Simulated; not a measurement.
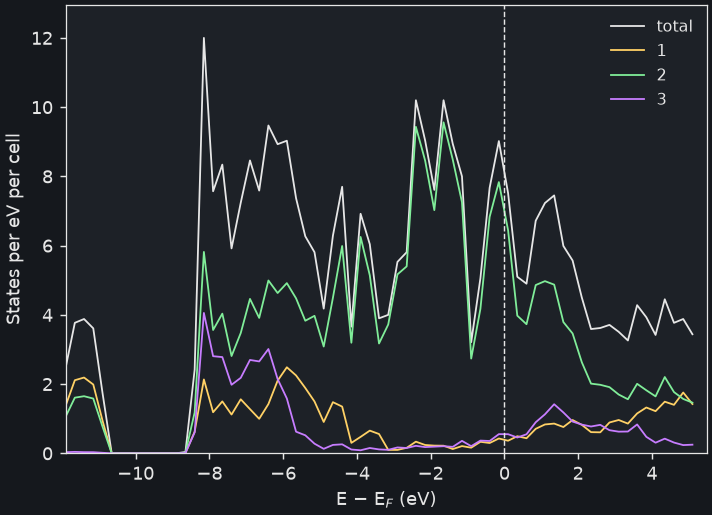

Density of states. Energies are counted from the Fermi level. The partial curves are projected on Löwdin-orthogonalised atomic shells.

The material is Ge₃Os₆N₂, space group R-3m, 11 atoms in the cell.

Level of theory: DFT with r2SCAN, PAW plane waves, no spin polarisation, 7×7×7 k mesh, 500 eV cutoff, Fermi-Dirac smearing of 0.1 eV.

The numbered curves are projections. Which is which? The candidates: Ge, N, Os.

1 is Ge; 2 is Os; 3 is N.

What is the density of states at the Fermi level?

It is a metal. The density of states at the Fermi level is about 8.3 per eV and cell (mean within 0.25 eV), or 0.75 per atom.

The structure was built from a prototype or by substitution, so it need not be a known phase. The atoms aren't at rest in this cell (largest force 7.3 eV/Å), so the relaxed material can differ. The cell is at 82 GPa in this functional. Spin-orbit coupling is left out, which matters for Os.

Run time: the run behind this (11 atoms in its input) needed 68 s on one thread (processor not recorded). The program was a development build.
